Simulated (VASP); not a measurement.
# SnSe monolayer and its bilayer, part 4 of 7

Aim: relax SnSe monolayer, place its levels against the vacuum, then find how two sheets stack and bind.

VASP 6.6.1, plane waves and PAW; the level of theory is named at each step.

So far. Step 6 (The slab in a field, field 0.1): Energy at zero smearing: -17.20385 eV.

### 8. A rigid stacking

This step: PBE with D3(BJ); plane waves and PAW (Sn, Se) (VASP 6.6.1).

System of this step: bilayer of SnSe monolayer. The cell holds 8 atoms: 4 Sn and 4 Se. Its edges and angles: a = 4.490 Å, b = 4.269 Å, c = 25.841 Å, α = 90.0°, β = 90.0°, γ = 90.0°. upper sheet same orientation, shifted by (0.00, 0.00). Vacuum lies along c.

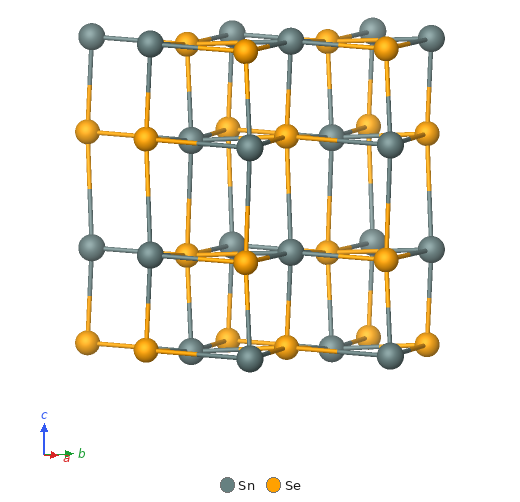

The cell of this step (tin teal, selenium orange). 2×2×1 cells are drawn. Some periodic images of atoms are drawn too.

Two rigid sheets are set at a typed distance in several high-symmetry stackings, to find where to start. The upper sheet is shifted or turned in the plane and never flipped over.

Input file INCAR:

```
SYSTEM = SnSe
PREC = Normal
ENCUT = 350
EDIFF = 1E-05
NELM = 120
ISMEAR = 0
SIGMA = 0.03
LREAL = .FALSE.
ALGO = Fast
GGA = PE
IVDW = 12
NBANDS = 28
LORBIT = 11
LWAVE = .FALSE.
LCHARG = .FALSE.
KPAR = 4
IDIPOL = 3
LDIPOL = .TRUE.
DIPOL = 0.5 0.5 0.5
```

Input file POSCAR:

```
SnSe
1.0
    4.4899724930      0.0000000000      0.0000000000
    0.0000000000      4.2689688995      0.0000000000
    0.0000000000      0.0000000000     25.8405033224
Sn Se
4 4
Direct
    0.0963822200      0.0000000000      0.4400166500
    0.5963822200      0.5000000000      0.3289409600
    0.0963822200      0.0000000000      0.6710590400
    0.5963822200      0.5000000000      0.5599833500
    0.5236177800      0.5000000000      0.4336112700
    0.0236177800      0.0000000000      0.3353463400
    0.5236177800      0.5000000000      0.6646536600
    0.0236177800      0.0000000000      0.5663887300
```

Input file KPOINTS:

```
Automatic mesh
0
Gamma
7 7 1
0 0 0
```

PAW data sets: Sn and Se (PBE family, release 64).

Started as:

```bash
$ mpirun -np 4 vasp_std
```

The log of the run:

```text
[banner, memory and clock lines left out]
running    4 mpi-ranks, on    1 nodes
 distrk:  each k-point on    1 cores,    4 groups
 distr:  one band on    1 cores,    1 groups

 POSCAR found type information on POSCAR SnSe
 POSCAR found :  2 types and       8 ions
 LDA part: xc-table for (Slater+PW92), standard interpolation
 POSCAR, INCAR and KPOINTS ok, starting setup
 FFT: planning ... GRIDC
 FFT: planning ... GRID_SOFT
 FFT: planning ... GRID
 WAVECAR not read
 entering main loop
       N       E                     dE             d eps       ncg     rms          rms(c)
DAV:   1     0.227148345263E+03    0.22715E+03   -0.10515E+04   896   0.764E+02
DAV:   2    -0.579792748368E+00   -0.22773E+03   -0.22265E+03  1300   0.158E+02
DAV:   3    -0.320671700974E+02   -0.31487E+02   -0.30943E+02  1040   0.638E+01
DAV:   4    -0.334840516857E+02   -0.14169E+01   -0.14107E+01  1276   0.148E+01
DAV:   5    -0.335127892076E+02   -0.28738E-01   -0.28709E-01  1184   0.208E+00    0.650E+00
RMM:   6    -0.325693007127E+02    0.94349E+00   -0.17074E+00   910   0.385E+00    0.387E+00
RMM:   7    -0.325754556619E+02   -0.61549E-02   -0.13905E+00   959   0.326E+00    0.152E+00
RMM:   8    -0.325511429687E+02    0.24313E-01   -0.27288E-01   984   0.186E+00    0.370E-01
RMM:   9    -0.325405749271E+02    0.10568E-01   -0.38752E-02  1137   0.733E-01    0.115E-01
RMM:  10    -0.325413349042E+02   -0.75998E-03   -0.15032E-02  1282   0.327E-01    0.109E-01
RMM:  11    -0.325406603616E+02    0.67454E-03   -0.32551E-03  1111   0.195E-01    0.398E-02
RMM:  12    -0.325407789024E+02   -0.11854E-03   -0.48819E-04  1200   0.813E-02    0.327E-02
RMM:  13    -0.325412406477E+02   -0.46175E-03   -0.33472E-04  1130   0.596E-02    0.164E-02
RMM:  14    -0.325413413593E+02   -0.10071E-03   -0.12300E-04  1107   0.298E-02    0.172E-02
RMM:  15    -0.325414889973E+02   -0.14764E-03   -0.35595E-05   895   0.195E-02    0.595E-03
RMM:  16    -0.325415181699E+02   -0.29173E-04   -0.20537E-05   840   0.139E-02    0.514E-03
RMM:  17    -0.325415366657E+02   -0.18496E-04   -0.78995E-06   800   0.839E-03    0.159E-03
RMM:  18    -0.325415767733E+02   -0.40108E-04   -0.39426E-06   631   0.573E-03    0.197E-03
RMM:  19    -0.325416178717E+02   -0.41098E-04   -0.28959E-06   597   0.504E-03    0.817E-04
RMM:  20    -0.325416300024E+02   -0.12131E-04   -0.98718E-07   466   0.381E-03    0.999E-04
RMM:  21    -0.325416425289E+02   -0.12526E-04   -0.15178E-06   523   0.388E-03    0.166E-04
RMM:  22    -0.325416431886E+02   -0.65979E-06   -0.18027E-07   347   0.301E-03
   1 F= -.34825298E+02 E0= -.34825298E+02  d E =-.559038E-13
```

Elapsed: 23 s, on 4 MPI ranks of AMD EPYC 9R14 (Zen 4), shared host; peak memory 1.1 GiB.

From OUTCAR (step 8):

```text
   k-points           NKPTS =     16   k-points in BZ     NKDIM =     16   number of bands    NBANDS=     28

   ENCUT  =  350.0 eV  25.72 Ry    5.07 a.u.   6.85  6.51 39.42*2*pi/ulx,y,z

   NELECT =      40.0000    total number of electrons

 E-fermi :  -0.7071

 k-point     1 :       0.0000    0.0000    0.0000
  band No.  band energies     occupation
    ...
     16      -2.5802      2.00000
     17      -2.5579      2.00000
     18      -2.4868      2.00000
     19      -1.8611      2.00000
     20      -0.8496      2.00000
     21       0.4506      0.00000
     22       1.7787      0.00000
     23       2.0768      0.00000
     24       2.3454      0.00000
     25       2.6450      0.00000
    ...

 Edisp (eV)   -2.28365

  Total      -1.30977    -1.16191     2.77008     0.00000     0.00000     0.00000
  in kB      -4.23681    -3.75850     8.96055     0.00000     0.00000     0.00000
  external pressure =        0.32 kB  Pullay stress =        0.00 kB

 POSITION                                       TOTAL-FORCE (eV/Angst)
 -----------------------------------------------------------------------------------
      0.43275      0.00000     11.37025        -0.073824      0.000000      0.013615
      2.67774      2.13448      8.50000         0.094886      0.000000     -0.139688
      0.43275      0.00000     17.34050         0.094886      0.000000      0.139688
      2.67774      2.13448     14.47025        -0.073824      0.000000     -0.013615
      2.35103      2.13448     11.20473         0.054473      0.000000      0.159503
      0.10604      0.00000      8.66552        -0.075535      0.000000     -0.253357
      2.35103      2.13448     17.17499        -0.075535      0.000000      0.253357
      0.10604      0.00000     14.63577         0.054473      0.000000     -0.159503
 -----------------------------------------------------------------------------------
    total drift:                               -0.000024      0.000000     -0.000001

  FREE ENERGIE OF THE ION-ELECTRON SYSTEM (eV)
  ---------------------------------------------------
  free  energy   TOTEN  =       -34.8252976509 eV

  energy  without entropy=      -34.8252976509  energy(sigma->0) =      -34.82529765

 vacuum level on the upper side and lower side of the slab         3.552         3.552

[... 4 parts as in an earlier step ...]

[... 12 further parts left out ...]
```

Numbers from this step:

```yaml
electronic_cycles: 22
electrons: 40
free_energy_toten: -34.83 eV
fermi_energy: -0.7071 eV
gap_on_the_k_mesh: 0.8415 eV
least_direct_gap_on_the_k_mesh: 0.977 eV
```

Force by atom:

| atom | x (eV/Å) | y (eV/Å) | z (eV/Å) | size |
| --- | --- | --- | --- | --- |
| Sn1 | -0.074 | 0.000 | 0.014 | 0.075 |
| Sn2 | 0.095 | 0.000 | -0.140 | 0.169 |
| Sn3 | 0.095 | 0.000 | 0.140 | 0.169 |
| Sn4 | -0.074 | 0.000 | -0.014 | 0.075 |
| Se5 | 0.054 | 0.000 | 0.160 | 0.169 |
| Se6 | -0.076 | 0.000 | -0.253 | 0.264 |
| Se7 | -0.076 | 0.000 | 0.253 | 0.264 |
| Se8 | 0.054 | 0.000 | -0.160 | 0.169 |

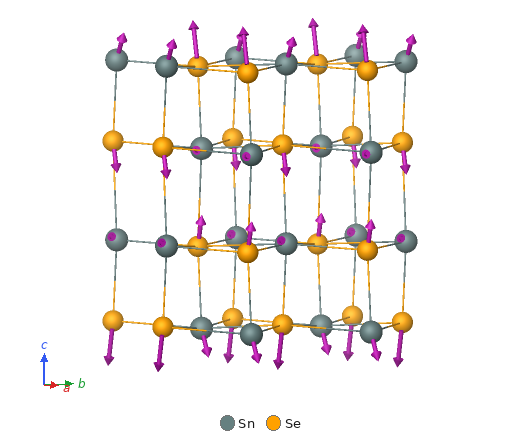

Force as arrows, the longest 0.264 eV/Å. 2×2×1 cells are drawn. Some periodic images of atoms are drawn too.

Energy at zero smearing: -34.82530 eV.

### 9. A rigid stacking

INCAR is that of step 8.

Input file POSCAR:

```
SnSe
1.0
    4.4899724930      0.0000000000      0.0000000000
    0.0000000000      4.2689688995      0.0000000000
    0.0000000000      0.0000000000     25.8405033224
Sn Se
4 4
Direct
    0.0963822200      0.0000000000      0.4400166500
    0.5963822200      0.5000000000      0.3289409600
    0.5963822200      0.0000000000      0.6710590400
    0.0963822200      0.5000000000      0.5599833500
    0.5236177800      0.5000000000      0.4336112700
    0.0236177800      0.0000000000      0.3353463400
    0.0236177800      0.5000000000      0.6646536600
    0.5236177800      0.0000000000      0.5663887300
```

KPOINTS is that of step 8.

Started as:

```bash
$ mpirun -np 4 vasp_std
```

The log of the run:

```text
[... set-up lines as in an earlier step ...]
 entering main loop
       N       E                     dE             d eps       ncg     rms          rms(c)
DAV:   1     0.226816395766E+03    0.22682E+03   -0.10506E+04   896   0.764E+02
DAV:   2    -0.447552279219E+00   -0.22726E+03   -0.22191E+03  1280   0.158E+02
DAV:   3    -0.322514597672E+02   -0.31804E+02   -0.31421E+02  1040   0.644E+01
DAV:   4    -0.336068571773E+02   -0.13554E+01   -0.13502E+01  1272   0.148E+01
[...]
RMM:  18    -0.326496884902E+02   -0.46209E-04   -0.28586E-06   604   0.551E-03    0.157E-03
RMM:  19    -0.326497222134E+02   -0.33723E-04   -0.31117E-06   600   0.521E-03    0.108E-03
RMM:  20    -0.326497295811E+02   -0.73677E-05   -0.55342E-07   415   0.354E-03
   1 F= -.34938565E+02 E0= -.34938565E+02  d E =-.323299E-16
```

The job ended after 21 s (4 MPI ranks; peak memory 1.1 GiB).

Parts of OUTCAR (step 9):

```text
 Edisp (eV)   -2.28884

  Total      -1.38167    -1.10518    -0.43980     0.00000     0.00000     0.00000
  in kB      -4.46939    -3.57499    -1.42267     0.00000     0.00000     0.00000
  external pressure =       -3.16 kB  Pullay stress =        0.00 kB

 POSITION                                       TOTAL-FORCE (eV/Angst)
 -----------------------------------------------------------------------------------
      0.43275      0.00000     11.37025        -0.015968      0.000000      0.112304
      2.67774      2.13448      8.50000         0.005261      0.000000     -0.008554
      2.67774      0.00000     17.34050         0.005261      0.000000      0.008554
      0.43275      2.13448     14.47025        -0.015968      0.000000     -0.112304
      2.35103      2.13448     11.20473         0.035453      0.000000      0.071411
      0.10604      0.00000      8.66552        -0.024747      0.000000     -0.013252
      0.10604      2.13448     17.17499        -0.024747      0.000000      0.013252
      2.35103      0.00000     14.63577         0.035453      0.000000     -0.071411
 -----------------------------------------------------------------------------------
    total drift:                               -0.000086      0.000000     -0.000001

  FREE ENERGIE OF THE ION-ELECTRON SYSTEM (eV)
  ---------------------------------------------------
  free  energy   TOTEN  =       -34.9385651799 eV

  energy  without entropy=      -34.9385651799  energy(sigma->0) =      -34.93856518

[... 2 parts as in an earlier step ...]

[... 1 further part left out ...]
[key lines of the parts left out:]
E-fermi :  -0.7185
```

Energy at zero smearing: -34.93857 eV.

### 10. A rigid stacking

INCAR is that of step 9.

Input file POSCAR:

```
SnSe
1.0
    4.4899724930      0.0000000000      0.0000000000
    0.0000000000      4.2689688995      0.0000000000
    0.0000000000      0.0000000000     25.8405033224
Sn Se
4 4
Direct
    0.0963822200      0.0000000000      0.4400166500
    0.5963822200      0.5000000000      0.3289409600
    0.0963822200      0.5000000000      0.6710590400
    0.5963822200      0.0000000000      0.5599833500
    0.5236177800      0.5000000000      0.4336112700
    0.0236177800      0.0000000000      0.3353463400
    0.5236177800      0.0000000000      0.6646536600
    0.0236177800      0.5000000000      0.5663887300
```

KPOINTS is that of step 9.

Started as:

```bash
$ mpirun -np 4 vasp_std
```

The log of the run:

```text
[... set-up lines as in an earlier step ...]
 entering main loop
       N       E                     dE             d eps       ncg     rms          rms(c)
DAV:   1     0.226596505636E+03    0.22660E+03   -0.10508E+04   896   0.764E+02
DAV:   2    -0.969903382502E+00   -0.22757E+03   -0.22263E+03  1304   0.157E+02
DAV:   3    -0.322270889621E+02   -0.31257E+02   -0.30872E+02  1032   0.640E+01
DAV:   4    -0.336217698447E+02   -0.13947E+01   -0.13879E+01  1240   0.148E+01
[...]
RMM:  18    -0.326694161030E+02   -0.40372E-04   -0.28031E-06   614   0.556E-03    0.203E-03
RMM:  19    -0.326694555057E+02   -0.39403E-04   -0.34050E-06   619   0.535E-03    0.102E-03
RMM:  20    -0.326694618965E+02   -0.63907E-05   -0.50014E-07   401   0.359E-03
   1 F= -.34963454E+02 E0= -.34963454E+02  d E =-.969284E-11
```

It took 21 s on 4 MPI ranks; peak memory 1.1 GiB.

OUTCAR, selected parts (step 10):

```text
 Edisp (eV)   -2.29399

  Total      -1.09809    -1.05710    -0.38349     0.00000     0.00000     0.00000
  in kB      -3.55206    -3.41946    -1.24050     0.00000     0.00000     0.00000
  external pressure =       -2.74 kB  Pullay stress =        0.00 kB

 POSITION                                       TOTAL-FORCE (eV/Angst)
 -----------------------------------------------------------------------------------
      0.43275      0.00000     11.37025         0.029481      0.000000      0.147000
      2.67774      2.13448      8.50000         0.017007      0.000000     -0.011293
      0.43275      2.13448     17.34050         0.017007      0.000000      0.011293
      2.67774      0.00000     14.47025         0.029481      0.000000     -0.147000
      2.35103      2.13448     11.20473        -0.022380      0.000000      0.082644
      0.10604      0.00000      8.66552        -0.024108      0.000000     -0.034161
      2.35103      0.00000     17.17499        -0.024108      0.000000      0.034161
      0.10604      2.13448     14.63577        -0.022380      0.000000     -0.082644
 -----------------------------------------------------------------------------------
    total drift:                                0.000107     -0.000000     -0.000001

  FREE ENERGIE OF THE ION-ELECTRON SYSTEM (eV)
  ---------------------------------------------------
  free  energy   TOTEN  =       -34.9634544108 eV

  energy  without entropy=      -34.9634544108  energy(sigma->0) =      -34.96345441

[... 2 parts as in an earlier step ...]

[... 1 further part left out ...]
[key lines of the parts left out:]
E-fermi :  -0.7839
```

Energy at zero smearing: -34.96345 eV.

### 11. A rigid stacking

INCAR is that of step 10.

Input file POSCAR:

```
SnSe
1.0
    4.4899724930      0.0000000000      0.0000000000
    0.0000000000      4.2689688995      0.0000000000
    0.0000000000      0.0000000000     25.8405033224
Sn Se
4 4
Direct
    0.0963822200      0.0000000000      0.4400166500
    0.5963822200      0.5000000000      0.3289409600
    0.5963822200      0.5000000000      0.6710590400
    0.0963822200      0.0000000000      0.5599833500
    0.5236177800      0.5000000000      0.4336112700
    0.0236177800      0.0000000000      0.3353463400
    0.0236177800      0.0000000000      0.6646536600
    0.5236177800      0.5000000000      0.5663887300
```

KPOINTS is that of step 10.

Started as:

```bash
$ mpirun -np 4 vasp_std
```

The log of the run:

```text
[... set-up lines as in an earlier step ...]
 entering main loop
       N       E                     dE             d eps       ncg     rms          rms(c)
DAV:   1     0.228074002198E+03    0.22807E+03   -0.10508E+04   896   0.764E+02
DAV:   2    -0.617819940897E+00   -0.22869E+03   -0.22382E+03  1316   0.157E+02
DAV:   3    -0.318870575995E+02   -0.31269E+02   -0.30755E+02  1048   0.635E+01
DAV:   4    -0.332237981127E+02   -0.13367E+01   -0.13307E+01  1280   0.144E+01
[...]
RMM:  18    -0.322915173591E+02   -0.55675E-04   -0.39520E-06   614   0.578E-03    0.710E-04
RMM:  19    -0.322915439391E+02   -0.26580E-04   -0.27843E-06   563   0.484E-03    0.795E-04
RMM:  20    -0.322915505165E+02   -0.65774E-05   -0.77818E-07   407   0.352E-03
   1 F= -.34573876E+02 E0= -.34573876E+02  d E =-.129152E-15
```

Run time: 21 s. Hardware: 4 MPI ranks; peak memory 1.1 GiB; 76 s of CPU time.

Parts of OUTCAR (step 11):

```text
 Edisp (eV)   -2.28233

  Total      -2.11373    -1.85797     3.82372     0.00000     0.00000     0.00000
  in kB      -6.83742    -6.01010    12.36883     0.00000     0.00000     0.00000
  external pressure =       -0.16 kB  Pullay stress =        0.00 kB

 POSITION                                       TOTAL-FORCE (eV/Angst)
 -----------------------------------------------------------------------------------
      0.43275      0.00000     11.37025        -0.030242     -0.000000     -0.682370
      2.67774      2.13448      8.50000        -0.013323     -0.000000     -0.054550
      2.67774      2.13448     17.34050        -0.013323     -0.000000      0.054550
      0.43275      0.00000     14.47025        -0.030242     -0.000000      0.682370
      2.35103      2.13448     11.20473         0.068939      0.000000     -0.051630
      0.10604      0.00000      8.66552        -0.025374     -0.000000     -0.127056
      0.10604      0.00000     17.17499        -0.025374     -0.000000      0.127056
      2.35103      2.13448     14.63577         0.068939     -0.000000      0.051630
 -----------------------------------------------------------------------------------
    total drift:                               -0.000287      0.000000     -0.000001

  FREE ENERGIE OF THE ION-ELECTRON SYSTEM (eV)
  ---------------------------------------------------
  free  energy   TOTEN  =       -34.5738763407 eV

  energy  without entropy=      -34.5738763407  energy(sigma->0) =      -34.57387634

[... 2 parts as in an earlier step ...]

[... 1 further part left out ...]
[key lines of the parts left out:]
E-fermi :  -0.3859
```

Energy at zero smearing: -34.57388 eV.

### 12. A rigid stacking

INCAR is that of step 11.

Input file POSCAR:

```
SnSe
1.0
    4.4899724930      0.0000000000      0.0000000000
    0.0000000000      4.2689688995      0.0000000000
    0.0000000000      0.0000000000     25.8405033224
Sn Se
4 4
Direct
    0.0963822200      0.0000000000      0.4400166500
    0.5963822200      0.5000000000      0.3289409600
    0.9036177800      0.0000000000      0.6710590400
    0.4036177800      0.5000000000      0.5599833500
    0.5236177800      0.5000000000      0.4336112700
    0.0236177800      0.0000000000      0.3353463400
    0.4763822200      0.5000000000      0.6646536600
    0.9763822200      0.0000000000      0.5663887300
```

KPOINTS is that of step 11.

Started as:

```bash
$ mpirun -np 4 vasp_std
```

The log of the run:

```text
[... set-up lines as in an earlier step ...]
 entering main loop
       N       E                     dE             d eps       ncg     rms          rms(c)
DAV:   1     0.227523326828E+03    0.22752E+03   -0.10515E+04   896   0.764E+02
DAV:   2    -0.330765829961E+00   -0.22785E+03   -0.22286E+03  1284   0.158E+02
DAV:   3    -0.320710085979E+02   -0.31740E+02   -0.31252E+02  1064   0.640E+01
DAV:   4    -0.334318735942E+02   -0.13609E+01   -0.13547E+01  1204   0.147E+01
[...]
RMM:  20    -0.324888309736E+02   -0.14210E-04   -0.12030E-06   510   0.400E-03    0.912E-04
RMM:  21    -0.324888433241E+02   -0.12351E-04   -0.13070E-06   520   0.375E-03    0.237E-04
RMM:  22    -0.324888446112E+02   -0.12870E-05   -0.18993E-07   360   0.299E-03
   1 F= -.34769368E+02 E0= -.34769368E+02  d E =-.292795E-15
```

Elapsed: 23 s, on 4 MPI ranks; peak memory 1.1 GiB; 83 s of CPU time.

Parts of OUTCAR (step 12):

```text
 Edisp (eV)   -2.28052

  Total      -1.38333    -0.97899     2.50716     0.00000     0.00000    -0.22636
  in kB      -4.47476    -3.16679     8.11008     0.00000     0.00000    -0.73221
  external pressure =        0.16 kB  Pullay stress =        0.00 kB

 POSITION                                       TOTAL-FORCE (eV/Angst)
 -----------------------------------------------------------------------------------
      0.43275      0.00000     11.37025        -0.163586      0.000000     -0.080669
      2.67774      2.13448      8.50000         0.041492      0.000000     -0.112045
      4.05722      0.00000     17.34050        -0.041492      0.000000      0.112045
      1.81223      2.13448     14.47025         0.163586      0.000000      0.080669
      2.35103      2.13448     11.20473         0.170888      0.000000      0.107706
      0.10604      0.00000      8.66552        -0.026088      0.000000     -0.196098
      2.13894      2.13448     17.17499         0.026088      0.000000      0.196098
      4.38393      0.00000     14.63577        -0.170888      0.000000     -0.107706
 -----------------------------------------------------------------------------------
    total drift:                                0.000000      0.000000      0.000000

  FREE ENERGIE OF THE ION-ELECTRON SYSTEM (eV)
  ---------------------------------------------------
  free  energy   TOTEN  =       -34.7693680225 eV

  energy  without entropy=      -34.7693680225  energy(sigma->0) =      -34.76936802

[... 2 parts as in an earlier step ...]

[... 1 further part left out ...]
[key lines of the parts left out:]
E-fermi :  -0.6939
```

Energy at zero smearing: -34.76937 eV.

[end of part 4 of 7]

[Lines on the potential files, build, host, timing and source positions are cut from VASP's logs without a mark.]

[Logs are printed without paths, hosts, clocks, repeated set-up lines and the standing remarks that a program may print on its own settings, such as how far it seeks lower states.]

[Hosts, paths, dates, database ids (printed as entryN), source tags and the programs' standing remarks are cut or masked in the printed files.]

[Runs that stopped without an error message from VASP are left out.]

[In band tables of VASP the shares of atoms and orbitals are scaled to a sum of 1 inside the atoms' spheres.]
